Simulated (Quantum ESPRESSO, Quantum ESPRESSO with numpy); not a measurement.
# Band extrema and thermoelectric coefficients of InP (3C polytype, cell built by hand), part 5 of 5

How do electrons and holes move in InP (3C polytype, cell built by hand)? Find the band edges, their curvature and the transport coefficients against doping.

Quantum ESPRESSO 7.5; DFT PBEsol, scalar-relativistic, plane waves, GBRV ultrasoft pseudopotentials.

So far, gap on the ground-state mesh (eV): step 2 (a first look on a coarse mesh) 0.566; step 3 (relaxation) 0.597. The relaxed cell has a = 5.859 Å (conventional setting).

## 7. Effective masses

The curvature is taken from levels at small steps around each extremum, in 13 directions and at two step lengths.

bands.in

```
 &control
  verbosity = 'high'
    calculation='bands',
    prefix='x',
    outdir='./tmp',
    pseudo_dir='./pseudo',
 /
 &system
  nbnd = 17
    ibrav=0,
    nat=2,
    ntyp=2,
    ecutwfc=40.0,
    ecutrho=240.0,
    occupations='fixed',
 /
 &electrons
  diago_full_acc = .true.
  diago_thr_init = 1.0d-9
    conv_thr=1.0d-12,
    mixing_beta=0.7,
    electron_maxstep=100,
 /
ATOMIC_SPECIES
 In    114.8180  In.upf
 P      30.9738  P.upf
CELL_PARAMETERS angstrom
     0.000000000    2.929453459    2.929453459
     2.929453459    0.000000000    2.929453459
     2.929453459    2.929453459    0.000000000
ATOMIC_POSITIONS crystal
 In     0.000000000   0.000000000   0.000000000
 P      0.750000000   0.750000000   0.750000000
K_POINTS crystal
 159
   0.000000000  0.000000000  0.000000000 1
   0.000000000  0.003729896  0.003729896 1
   0.003729896  0.000000000  0.003729896 1
   0.003729896  0.003729896  0.000000000 1
   0.002637435  0.002637435  0.005274869 1
  -0.002637435  0.002637435  0.000000000 1
   0.002637435  0.005274869  0.002637435 1
  -0.002637435  0.000000000  0.002637435 1
      [... 151 more points cut here ...]
```

On the command line:

```console
$ OMP_NUM_THREADS=1 mpirun -n 4 pw.x -nk 4 -in bands.in > bands.out
```

Log:

```text
[banner, memory and clock lines left out]
Program PWSCF v.7.5

     Atomic positions and unit cell read from directory:
     ./tmp/x.save/

     Message from routine setup:
     using ibrav=0 with symmetry is DISCOURAGED, use correct ibrav instead

     G-vector sticks info

     bravais-lattice index     =            0
     lattice parameter (alat)  =       7.8289  a.u.
     unit-cell volume          =     339.3020 (a.u.)^3
     number of atoms/cell      =            2
     number of atomic types    =            2
     number of electrons       =        18.00
     number of Kohn-Sham states=           17
     kinetic-energy cutoff     =      40.0000  Ry
     charge density cutoff     =     240.0000  Ry
     Exchange-correlation= SLA  PW   PSX  PSC
                           (   1   4  10   8   0   0   0)

     celldm(1)=   7.828895  celldm(2)=   0.000000  celldm(3)=   0.000000
     celldm(4)=   0.000000  celldm(5)=   0.000000  celldm(6)=   0.000000

     crystal axes: (cart. coord. in units of alat)
               a(1) = (   0.000000   0.707107   0.707107 )
               a(2) = (   0.707107   0.000000   0.707107 )
               a(3) = (   0.707107   0.707107   0.000000 )

     reciprocal axes: (cart. coord. in units 2 pi/alat)
               b(1) = ( -0.707107  0.707107  0.707107 )
               b(2) = (  0.707107 -0.707107  0.707107 )
               b(3) = (  0.707107  0.707107 -0.707107 )

     PseudoPot. # 1 for In read from file:
     ./pseudo/In.upf
     Pseudo is Ultrasoft + core correction, Zval = 13.0
     Using radial grid of  889 points,  6 beta functions with:
                l(1) =   0
                l(2) =   0
                l(3) =   1
                l(4) =   1
                l(5) =   2
                l(6) =   2
     Q(r) pseudized with  6 coefficients,  rinner =    1.400   1.400   1.400
                                                       1.400   1.400

     PseudoPot. # 2 for P  read from file:
     ./pseudo/P.upf
     Pseudo is Ultrasoft + core correction, Zval =  5.0
     Using radial grid of  903 points,  6 beta functions with:
                l(1) =   0
                l(2) =   0
                l(3) =   1
                l(4) =   1
                l(5) =   2
                l(6) =   2
     Q(r) pseudized with  8 coefficients,  rinner =    1.300   1.300   1.300
                                                       1.300   1.300

     atomic species   valence    mass     pseudopotential
     In               13.00   114.81800     In( 1.00)
     P                 5.00    30.97380     P ( 1.00)

     24 Sym. Ops. (no inversion) found

   Cartesian axes

     site n.     atom                  positions (alat units)
         1        In     tau(   1) = (   0.0000000   0.0000000   0.0000000  )
         2        P      tau(   2) = (   1.0606602   1.0606602   1.0606602  )

   Crystallographic axes

     site n.     atom                  positions (cryst. coord.)
         1        In     tau(   1) = (  0.0000000  0.0000000  0.0000000  )
         2        P      tau(   2) = (  0.7500000  0.7500000  0.7500000  )

     number of k points=   159
                       cart. coord. in units 2pi/alat
        k(    1) = (   0.0000000   0.0000000   0.0000000), wk =   0.0125786
        k(    2) = (   0.0052749  -0.0000000   0.0000000), wk =   0.0125786
        k(    3) = (  -0.0000000   0.0052749   0.0000000), wk =   0.0125786
        k(    4) = (  -0.0000000  -0.0000000   0.0052749), wk =   0.0125786
        k(    5) = (   0.0037299   0.0037299   0.0000000), wk =   0.0125786
        k(    6) = (   0.0037299  -0.0037299  -0.0000000), wk =   0.0125786
        [...]

                       cryst. coord.
        k(    1) = (   0.0000000   0.0000000   0.0000000), wk =   0.0125786
        k(    2) = (  -0.0000000   0.0037299   0.0037299), wk =   0.0125786
        k(    3) = (   0.0037299  -0.0000000   0.0037299), wk =   0.0125786
        k(    4) = (   0.0037299   0.0037299  -0.0000000), wk =   0.0125786
        k(    5) = (   0.0026374   0.0026374   0.0052749), wk =   0.0125786
        k(    6) = (  -0.0026374   0.0026374  -0.0000000), wk =   0.0125786
        [...]

     Dense  grid:    21331 G-vectors     FFT dimensions: (  40,  40,  40)

     Smooth grid:    11575 G-vectors     FFT dimensions: (  32,  32,  32)

     Dynamical RAM for                 wfc:       0.38 MB

     Dynamical RAM for     wfc (w. buffer):       0.38 MB

     Dynamical RAM for           str. fact:       0.65 MB

     Dynamical RAM for           local pot:       0.00 MB

     Dynamical RAM for          nlocal pot:       0.80 MB

     Dynamical RAM for                qrad:       2.49 MB

     Dynamical RAM for          rho,v,vnew:       2.44 MB

     Dynamical RAM for           G-vectors:       1.31 MB

     Dynamical RAM for          h,s,v(r/c):       0.05 MB

     Dynamical RAM for          <psi|beta>:       0.01 MB

     Dynamical RAM for                 psi:       0.75 MB

     Dynamical RAM for                hpsi:       0.75 MB

     Dynamical RAM for                spsi:       0.75 MB

     Dynamical RAM for      wfcinit/wfcrot:       0.76 MB

     Dynamical RAM for           addusdens:      15.46 MB

     The potential is recalculated from file :
     ./tmp/x.save/charge-density

     Starting wfcs are   13 randomized atomic wfcs +    4 random wfcs

     Band Structure Calculation
     Davidson diagonalization with overlap

     Computing kpt #:     1  of    40 on this pool

     Computing kpt #:     2  of    40 on this pool

     Computing kpt #:     3  of    40 on this pool

     Computing kpt #:     4  of    40 on this pool

     Computing kpt #:     5  of    40 on this pool

     Computing kpt #:     6  of    40 on this pool

     Computing kpt #:     7  of    40 on this pool

     Computing kpt #:     8  of    40 on this pool

     Computing kpt #:     9  of    40 on this pool

     Computing kpt #:    10  of    40 on this pool

     Computing kpt #:    11  of    40 on this pool

     Computing kpt #:    12  of    40 on this pool

     Computing kpt #:    13  of    40 on this pool

     Computing kpt #:    14  of    40 on this pool

     Computing kpt #:    15  of    40 on this pool

     Computing kpt #:    16  of    40 on this pool

[...]
c_bands:  1 eigenvalues not converged

[...]
Computing kpt #:    33  of    40 on this pool
     c_bands:  1 eigenvalues not converged

     Computing kpt #:    34  of    40 on this pool

     Computing kpt #:    35  of    40 on this pool
     c_bands:  1 eigenvalues not converged

     Computing kpt #:    36  of    40 on this pool

     Computing kpt #:    37  of    40 on this pool

     Computing kpt #:    38  of    40 on this pool

     Computing kpt #:    39  of    40 on this pool

     Computing kpt #:    40  of    40 on this pool

     ethr =  1.00E-09,  avg # of iterations = 61.8

     End of band structure calculation

          k = 0.0000 0.0000 0.0000 (  1459 PWs)   bands (ev):

    -7.2615  -7.2615  -7.2615  -7.1069  -7.1069  -4.6644   6.9029   6.9029
     6.9029   7.5001  10.9016  10.9016  10.9016  15.2424  16.3008  16.3008
    17.9319

          k = 0.0053-0.0000 0.0000 (  1459 PWs)   bands (ev):

    -7.2616  -7.2615  -7.2615  -7.1069  -7.1069  -4.6642   6.8978   6.9024
     6.9024   7.5052  10.9008  10.9023  10.9023  15.2436  16.2976  16.3010
    17.9324

          k =-0.0000 0.0053 0.0000 (  1459 PWs)   bands (ev):

    -7.2616  -7.2615  -7.2615  -7.1069  -7.1069  -4.6642   6.8978   6.9024
     6.9024   7.5052  10.9008  10.9023  10.9023  15.2436  16.2976  16.3010
    17.9324

          k =-0.0000-0.0000 0.0053 (  1459 PWs)   bands (ev):

    -7.2616  -7.2615  -7.2615  -7.1069  -7.1069  -4.6642   6.8978   6.9024
     6.9024   7.5052  10.9008  10.9023  10.9023  15.2436  16.2976  16.3010
    17.9324

     [... levels at further points cut ...]
          k = 0.0114-0.0114-0.0114 (  1459 PWs)   bands (ev):

    -7.2619  -7.2614  -7.2614  -7.1069  -7.1069  -4.6613   6.8291   6.8993
     6.8993   7.5645  10.9012  10.9070  10.9070  15.2600  16.2794  16.2794
    17.9135

     XML data file, pseudopotentials, collected wavefunctions
```

Wall time 27 s (4 MPI ranks of Intel Xeon at 2.50GHz (Skylake/Cascade Lake), shared host); peak memory 0.08 GiB.

This step gave:

```yaml
gap: 0.5971 eV
least_direct_gap_at_the_extrema: 0.5971 eV
```

Principal masses from central differences at 0.008 and 0.03 1/Å; none where several bands meet, where no mass tensor could be fitted or where the gap at the point is too small for a parabola; 0.04 and 0.08 1/Å away from Γ, extrapolated to zero step, since the plane-wave count jumps with k. Band extrema:

| band | point | k1 | k2 | k3 | valleys in the zone | degeneracy | E - E_VBM (eV) | direct gap there (eV) | m1 (m_e) | m2 (m_e) | m3 (m_e) | DOS mass of one valley (m_e) | conductivity mass (m_e) | non-parabolicity (1/eV) |
| --- | --- | --- | --- | --- | --- | --- | --- | --- | --- | --- | --- | --- | --- | --- |
| conduction | Γ | 0 | 0 | 0 | 1 | 1 | 0.5971 | 0.5971 | 0.0476 | 0.0476 | 0.0476 | 0.0476 | 0.0476 | 1.7 |
| conduction | L | 0 | 0 | -0.5 | 4 | 1 | 1.391 | 2.385 | 0.136 | 0.136 | 2.15 | 0.342 | 0.198 | - |
| valence | Γ | 0 | 0 | 0 | 1 | 3 | 0 | 0.5971 | - | - | - | - | - | - |

Cartesian directions of the cell. Directional masses, by row:

| band | point | branch from the edge | offset from the edge (eV) | m along 100 (m_e) | m along 010 (m_e) | m along 001 (m_e) | m along 110 (m_e) | m along 101 (m_e) | m along 011 (m_e) | m along 111 (m_e) |
| --- | --- | --- | --- | --- | --- | --- | --- | --- | --- | --- |
| conduction | Γ | 1 | 0 | 0.0476 | 0.0476 | 0.0476 | 0.0476 | 0.0476 | 0.0476 | 0.0476 |
| conduction | L | 1 | 0 | 0.198 | 0.198 | 0.198 | 0.362 | 0.136 | 0.136 | 0.152 |
| valence | Γ | 1 | 0 | 0.422 | 0.422 | 0.422 | 2.53 | 2.53 | 2.53 | 0.951 |
| valence | Γ | 2 | 0 | 0.422 | 0.422 | 0.422 | 0.422 | 0.422 | 0.422 | 0.951 |
| valence | Γ | 3 | 0 | 0.0474 | 0.0474 | 0.0474 | 0.0434 | 0.0434 | 0.0434 | 0.0422 |

Band alignment, in eV, zero at the valence-band maximum:

|  | energy (eV) |
| --- | --- |
| conduction Γ | 0.60 |
| conduction L | 1.39 |
| valence Γ | 0.00 |
| valence Γ | 0.00 |
| valence Γ | 0.00 |

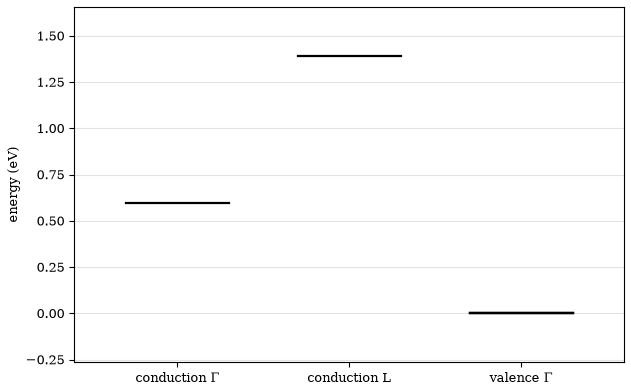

Band alignment.

The refined gap is 0.597 eV, within a few meV of the value on the ground-state mesh. The valence top is threefold here, which spin–orbit coupling would split.

## 8. Transport from the interpolated bands

Boltzmann transport with one relaxation time: doping only moves the chemical potential, and τ drops out of the Seebeck and Hall coefficients.

This step: DFT PBEsol, scalar-relativistic, plane waves, GBRV ultrasoft pseudopotentials (Quantum ESPRESSO with numpy post-processing).

This step gave:

| Item | Value |
| --- | --- |
| hole density-of-states mass at 300 K | 1.32 m_e, all valleys |
| electron density-of-states mass at 300 K | 0.0639 m_e, all valleys; rough where light |
| gap used | 0.5971 eV |

Rigid bands, constant relaxation time; rows that the mesh does not resolve are left out; x, y and z agree. Transport, by row, the first 40 of 42 rows:

| T (K) | doping (cm^-3, + holes) | mu - E_VBM (eV) | S x (uV/K) | sigma/tau x (1/(Ω m s)) | kappa_e/tau x (W/(m K s)) | S² sigma/tau x (W/(m K² s)) | R_H, B along z (cm³/C) | Lorenz number (1e-8 V²/K²) | conductivity mass (m_e) | minority/majority carriers | mean S with tau ~ 1/DOS (uV/K) |
| --- | --- | --- | --- | --- | --- | --- | --- | --- | --- | --- | --- |
| 300 | -1.00e21 | 1.654 | -37 | 1.00e20 | 7.46e14 | 1.37e11 | -0.00494 | 2.48 | 0.281 | 6.30e-30 | 6.1 |
| 300 | -3.00e20 | 1.469 | -51 | 3.38e19 | 2.60e14 | 8.79e10 | -0.0176 | 2.56 | 0.25 | 2.70e-26 | 16.5 |
| 300 | -1.00e20 | 1.269 | -16.7 | 1.43e19 | 1.06e14 | 3.96e9 | -0.0592 | 2.48 | 0.197 | 1.80e-22 | 11.9 |
| 300 | -3.00e19 | 0.9967 | -26.4 | 6.82e18 | 4.98e13 | 4.76e9 | -0.208 | 2.44 | 0.124 | 2.30e-17 | -2.4 |
| 300 | 1.00e17 | 0.1535 | 752.6 | 5.93e15 | 3.41e10 | 3.36e9 | 78 | 1.92 | 0.475 | 1.40e-7 | 688.2 |
| 300 | 1.00e18 | 0.0938 | 554.3 | 5.93e16 | 3.41e11 | 1.82e10 | 7.79 | 1.92 | 0.475 | 1.40e-9 | 490.5 |
| 300 | 3.00e18 | 0.0649 | 460.1 | 1.78e17 | 1.02e12 | 3.77e10 | 2.59 | 1.92 | 0.474 | 1.60e-10 | 396.8 |
| 300 | 1.00e19 | 0.0323 | 357.6 | 5.98e17 | 3.42e12 | 7.65e10 | 0.766 | 1.91 | 0.471 | 1.30e-11 | 296.7 |
| 300 | 3.00e19 | -2.00e-4 | 266.3 | 1.82e18 | 1.03e13 | 1.29e11 | 0.247 | 1.88 | 0.464 | 1.20e-12 | 212.1 |
| 300 | 1.00e20 | -0.0445 | 170.3 | 6.28e18 | 3.52e13 | 1.82e11 | 0.0687 | 1.87 | 0.449 | 6.80e-14 | 134.3 |
| 300 | 3.00e20 | -0.1076 | 91 | 1.91e19 | 1.18e14 | 1.58e11 | 0.0209 | 2.06 | 0.443 | 2.00e-15 | 67.3 |
| 300 | 1.00e21 | -0.2428 | 42.2 | 5.77e19 | 4.12e14 | 1.02e11 | 0.00575 | 2.38 | 0.489 | 3.10e-18 | 22.7 |
| 600 | -1.00e21 | 1.637 | -72.3 | 9.78e19 | 1.43e15 | 5.10e11 | -0.00495 | 2.44 | 0.288 | 2.10e-15 | 1.8 |
| 600 | -3.00e20 | 1.446 | -89.9 | 3.35e19 | 5.87e14 | 2.71e11 | -0.0177 | 2.92 | 0.252 | 2.80e-13 | 46.7 |
| 600 | -1.00e20 | 1.249 | -47.7 | 1.42e19 | 2.57e14 | 3.24e10 | -0.0602 | 3.01 | 0.198 | 3.80e-11 | 21.7 |
| 600 | -3.00e19 | 0.9846 | -51.8 | 6.65e18 | 9.37e13 | 1.78e10 | -0.211 | 2.35 | 0.127 | 2.10e-8 | -4 |
| 600 | -1.00e19 | 0.8068 | -88.8 | 2.93e18 | 3.78e13 | 2.31e10 | -0.637 | 2.15 | 0.0962 | 2.00e-6 | -41.6 |
| 600 | -1.00e18 | 0.5988 | -237.5 | 3.62e17 | 4.13e12 | 2.04e10 | -6.36 | 1.9 | 0.0778 | 0.0011 | -192.6 |
| 600 | -1.00e17 | 0.4742 | -393.7 | 4.25e16 | 1.38e12 | 6.60e9 | -54.6 | 5.4 | - | 0.11 | -373.2 |
| 600 | 1.00e17 | 0.3599 | 243.7 | 1.16e16 | 3.56e12 | 6.90e8 | -62.1 | 51.1 | - | 0.11 | -538 |
| 600 | 1.00e18 | 0.2468 | 623.1 | 6.20e16 | 1.29e12 | 2.41e10 | 6.19 | 3.47 | 0.455 | 0.0014 | 38.6 |
| 600 | 3.00e18 | 0.1898 | 539.5 | 1.84e17 | 2.14e12 | 5.37e10 | 2.19 | 1.93 | 0.459 | 1.60e-4 | 398.5 |
| 600 | 1.00e19 | 0.1266 | 437.2 | 6.14e17 | 6.48e12 | 1.17e11 | 0.661 | 1.76 | 0.459 | 1.40e-5 | 381.7 |
| 600 | 3.00e19 | 0.067 | 343.4 | 1.85e18 | 1.94e13 | 2.18e11 | 0.219 | 1.75 | 0.458 | 1.50e-6 | 297.4 |
| 600 | 1.00e20 | -0.0047 | 242.1 | 6.16e18 | 6.63e13 | 3.61e11 | 0.0641 | 1.79 | 0.457 | 1.10e-7 | 200.9 |
| 600 | 3.00e20 | -0.0878 | 155.3 | 1.83e19 | 2.12e14 | 4.42e11 | 0.0205 | 1.93 | 0.462 | 7.30e-9 | 118.6 |
| 600 | 1.00e21 | -0.2333 | 82.8 | 5.70e19 | 7.56e14 | 3.91e11 | 0.00563 | 2.21 | 0.495 | 1.30e-10 | 50.5 |
| 900 | -3.00e20 | 1.409 | -123.1 | 3.30e19 | 9.42e14 | 5.00e11 | -0.0181 | 3.17 | 0.256 | 9.90e-9 | 52.8 |
| 900 | -1.00e20 | 1.21 | -88.5 | 1.41e19 | 4.56e14 | 1.10e11 | -0.0617 | 3.59 | 0.2 | 3.80e-7 | 24.6 |
| 900 | -3.00e19 | 0.9613 | -84.3 | 6.32e18 | 1.46e14 | 4.49e10 | -0.217 | 2.57 | 0.134 | 3.20e-5 | -15.9 |
| 900 | -1.00e19 | 0.7794 | -129.7 | 2.71e18 | 5.31e13 | 4.55e10 | -0.654 | 2.18 | 0.104 | 9.90e-4 | -68.4 |
| 900 | -3.00e18 | 0.6383 | -203.2 | 9.45e17 | 2.08e13 | 3.90e10 | -2.12 | 2.44 | 0.0913 | 0.02 | -150.9 |
| 900 | -1.00e18 | 0.5494 | -248.6 | 3.93e17 | 1.90e13 | 2.43e10 | -5.14 | 5.36 | - | 0.16 | -226.4 |
| 900 | -1.00e17 | 0.4834 | -201.1 | 2.05e17 | 2.88e13 | 8.29e9 | -8.76 | 15.6 | - | 0.82 | -289.3 |
| 900 | 1.00e17 | 0.4674 | -160 | 1.80e17 | 3.22e13 | 4.61e9 | -9.28 | 19.9 | - | 0.82 | -304.7 |
| 900 | 1.00e18 | 0.4062 | 134.5 | 1.42e17 | 4.04e13 | 2.56e9 | -6.03 | 31.7 | - | 0.17 | -358.8 |
| 900 | 3.00e18 | 0.3335 | 446 | 2.12e17 | 2.92e13 | 4.22e10 | 0.21 | 15.3 | 0.409 | 0.027 | -371.8 |
| 900 | 1.00e19 | 0.2413 | 471.2 | 6.09e17 | 1.87e13 | 1.35e11 | 0.552 | 3.41 | 0.464 | 0.0026 | -70 |
| 900 | 3.00e19 | 0.1541 | 390.7 | 1.80e18 | 3.18e13 | 2.75e11 | 0.203 | 1.96 | 0.47 | 2.80e-4 | 246.6 |
| 900 | 1.00e20 | 0.0531 | 290.4 | 5.97e18 | 9.81e13 | 5.03e11 | 0.0609 | 1.83 | 0.472 | 2.30e-5 | 235.7 |

Mean of the diagonal. The Seebeck coefficient by p-type doping:

| p-type doping (cm^-3) | 300 K (μV/K) | 600 K (μV/K) | 900 K (μV/K) |
| --- | --- | --- | --- |
| 1.0e17 | 753 | 244 | -160 |
| 1.0e18 | 554 | 623 | 134 |
| 3.0e18 | 460 | 540 | 446 |
| 1.0e19 | 358 | 437 | 471 |
| 3.0e19 | 266 | 343 | 391 |
| 1.0e20 | 170 | 242 | 290 |
| 3.0e20 | 91 | 155 | 201 |
| 1.0e21 | 42.2 | 82.8 | 118 |

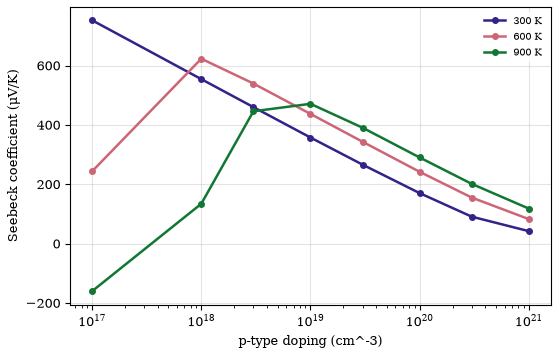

Seebeck coefficient against p-type doping.

Density of states against energy, zero at the valence-band maximum; read off at these points:

| energy (eV) | density of states (states/eV/cell) |
| --- | --- |
| -1.44 | 1.63 |
| -1.40 | 1.52 |
| -1.34 | 1.70 |
| -1.30 | 1.61 |
| -1.20 | 1.56 |
| -1.00 | 1.52 |
| -0.80 | 0.907 |
| -0.60 | 0.675 |
| -0.40 | 0.446 |
| -0.20 | 0.286 |
| 0.00 | 0.016 |
| 0.20 | 0 |
| 0.40 | 0 |
| 0.60 | 0 |
| 0.80 | 0.002 |
| 1.00 | 0.008 |
| 1.20 | 0.0220 |
| 1.40 | 0.0450 |
| 1.60 | 0.21 |
| 1.80 | 0.578 |
| 2.00 | 0.829 |

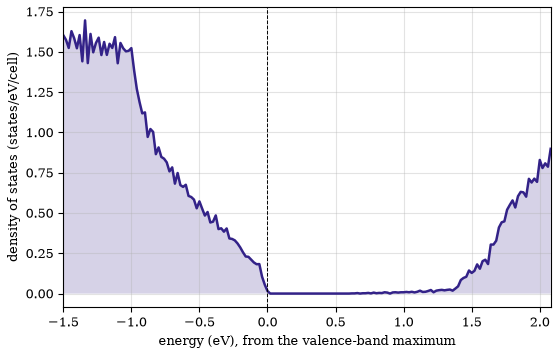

Density of states against energy.

The hot, lightly doped rows show conduction by both carriers. Its onset is set by the gap, which a semilocal level does not get right.

Settings: bands on 18×18×18 points, 1247 star functions (5 a point), sums on 108×108×108; no shift of the gap.

The thermal density-of-states mass of electrons, 0.064 mₑ, differs from 0.048 mₑ from the curvature and the valley count: the sum on the mesh is rough for so light a band.

## 9. Results

| Quantity | Value |
| --- | --- |
| gap | 0.597 eV, direct |
| valence-band maximum | Γ |
| conduction-band minimum | Γ |
| electron masses (mₑ) | 0.0476, 0.0476, 0.0476 |
| hole masses along [100], from the top branch down (mₑ) | 0.422, 0.422, 0.0474 |
| hole masses along [111], from the top branch down (mₑ) | 0.951, 0.951, 0.0422 |
| Seebeck coefficient at 300 K, p-type 1e19 cm⁻³ (x, y, z) | 358, 358, 358 µV/K |

InP (3C polytype, cell built by hand) has a direct gap of 0.60 eV at this level, from Γ to Γ, with conductivity masses of 0.048 mₑ (from the curvature) for electrons and 0.47 mₑ (thermal average) for holes. The conduction valley is nearly isotropic. It turns non-parabolic quickly (1.7 per eV), so the mass rises with filling. The valence top is 3-fold degenerate, so holes have several branches whose masses depend on direction. Spin–orbit coupling, left out here, would split a branch off, which lowers the hole density of states and the p-type Seebeck coefficient. At 1e20 cm⁻³ and 300 K the power factor over τ is larger for holes, by a factor of 46; equal relaxation times are assumed, which favours heavy bands. At low doping and high temperature, carriers excited across this gap cut the Seebeck coefficient and raise the Lorenz number. In a two-band k·p picture mₑ/m* = 1 + E_P/E_g, which gives a Kane energy of 12 eV: the mass scales with the gap, so a level that opens the gap makes the electrons heavier. Between 1e17 and 1e18 cm⁻³ the Seebeck coefficient of holes falls by 198 µV/K, the (k/e) ln 10 = 198 µV/K a decade of a non-degenerate gas. The Lorenz number goes from 1.92 there (1.86 for one parabolic band at constant τ) to 2.38 at 1e21 cm⁻³, near the degenerate limit of 2.44, in 1e-8 V²/K². Semilocal functionals usually give gaps that are too small, and light masses that are too light along with them. Spin–orbit coupling is left out, which can shift and split bands of the heavier elements. The cell was built by hand with ideal stacking and relaxed free-standing, without a substrate.

[Launcher and loader lines and one remark on files are left out of these logs.]

[Logs are printed without paths, hosts, clocks, repeated set-up lines and the standing remarks that a program may print on its own settings, such as how far it seeks lower states.]

[Hosts, paths, dates, database ids (printed as entryN), source tags and the programs' standing remarks are cut or masked in the printed files.]
